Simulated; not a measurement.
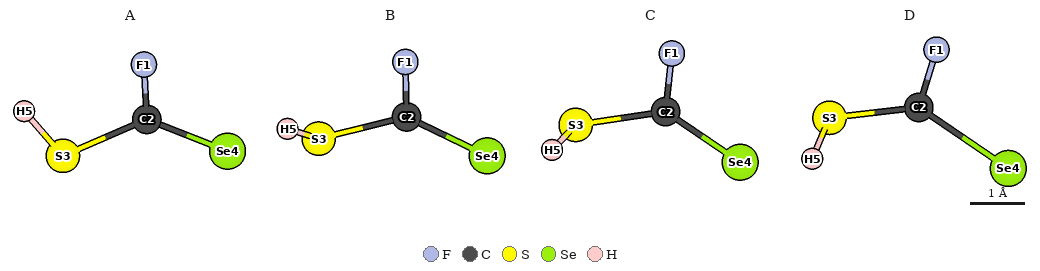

4 geometries from one relaxation of CHFSSe, in shuffled order. The picture is a ball-and-stick view, seen at a tilt.

The run was meant to prepare an end point of a later path (torsion) calculation, from a guessed geometry; whether the relaxed structure still is that end point isn't judged here.

All numbers below come from RKS revPBE/def2-SVP. (no spin polarisation; force threshold 0.015 eV/Å; at most 40 steps)

Order the frames from highest to lowest energy.

D, C, B, A. They are steps 0, 4, 7, 11, at +31.9 kcal/mol, +8.98 kcal/mol, +4.07 kcal/mol relative to the last. The energy falls by 31.9 kcal/mol in 10 accepted moves (11 points after the start). The largest force component goes from 4 to 0.0097 eV/Å. The line search rejected the trial step at point 2 of the run, counted from 0. The largest move after the best rigid fit is that of H5, 0.92 Å. By element the largest moves are H 0.92 Å, S 0.78 Å, Se 0.41 Å, F 0.40 Å, C 0.27 Å. Some distances before and after: S3–Se4 3.498 → 3.119 Å, C2–Se4 2.079 → 1.779 Å, S3–H5 1.392 → 1.370 Å, F1–C2 1.359 → 1.348 Å. Among the angles between lasting bonds that change: F1–C2–Se4 110.5° → 123.1°, S3–C2–Se4 131.1° → 123.8°, F1–C2–S3 118.3° → 113.1°. Among other motions, groups turn about C2–S3 by about 90°. Cost: 36 s on 1 thread of Intel(R) Xeon(R) Platinum 8259CL CPU @ 2.50GHz (Skylake/Cascade Lake) (shared host), peak memory 0.16 GiB.
